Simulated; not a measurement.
# Run report: NBrO, single-point calculation

The run: single-point calculation of NBrO (nitrosyl bromide), SMILES O=NBr. Method and program: PBE/STO-3G, RKS.

The geometry comes from this level: GFN2-xTB.

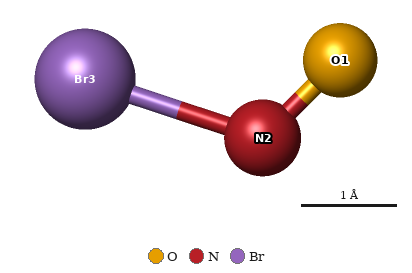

**Figure 1.** The structure (ball-and-stick view, seen on its broad side; atoms are numbered from 1 in the order of the input). Bond lengths as drawn: Br–N 1.98 Å and N–O 1.16 Å.

Input:
```yaml
crystal:
  periodic: [false, false, false]
  atoms:
    - {symbol: O, position_ang: [0.940720, -0.638530, 0.448830]}
    - {symbol: "N", position_ang: [-0.074760, -0.582070, -0.103500]}
    - {symbol: Br, position_ang: [-0.865960, 1.220600, -0.345330]}
basis:
  gaussian:
    orbitals: STO-3G
hamiltonian:
  xc: pbe
accuracy: high
```

Command:
```bash
dft run job.yaml --threads 1 --pin off --max-ram 2610MiB --events-out events.jsonl --progress --plain --runs-dir runs
```

Output:
```
Functional definition: PBE
  name "PBE"
  parameter kappa = 0.804
  parameter beta = 0.06672455060314922
  exchange = pbe_x(kappa = kappa, mu = beta*pi^2/3)
  correlation = pbe_c(beta = beta)
396 factors; integrals over basis functions are off by at most 2.2e-8 eV
mean field evaluation 1: about -72750.2267 eV, gradient 1.7e1 eV
mean field evaluation 2: about -72697.7562 eV, gradient 8.4e1 eV
mean field evaluation 4: about -72751.8682 eV, gradient 6.3e0 eV
mean field evaluation 8: about -72752.0101 eV, gradient 9.1e-2 eV
mean field evaluation 16: about -72751.9701 eV, gradient 6.7e-6 eV
mean field -72751.97009682 eV, -2673.5855880017 hartree, gradient 5.3e-8 eV, S^2 0.000000; 0 other end points of the search recorded, 0 dependent functions left out
reference -72751.97009788 eV, -2673.5855880407 hartree; 25, 25 occupied and 3, 3 virtual orbitals, 396 factors
Total energy: -72751.97009788 eV, -2673.5855880407 hartree
```

Results in brief:

| quantity | value |
| --- | --- |
| outcome | converged |
| total energy | −2673.585588 hartree |
| basis functions | 28 |
| SCF solution under orbital rotations | stable |
| hardware | 1 thread of Arm Neoverse V1, 24 GiB of memory available, shared host |
| wall time | 1.4 s |
| peak memory | 0.09 GiB |
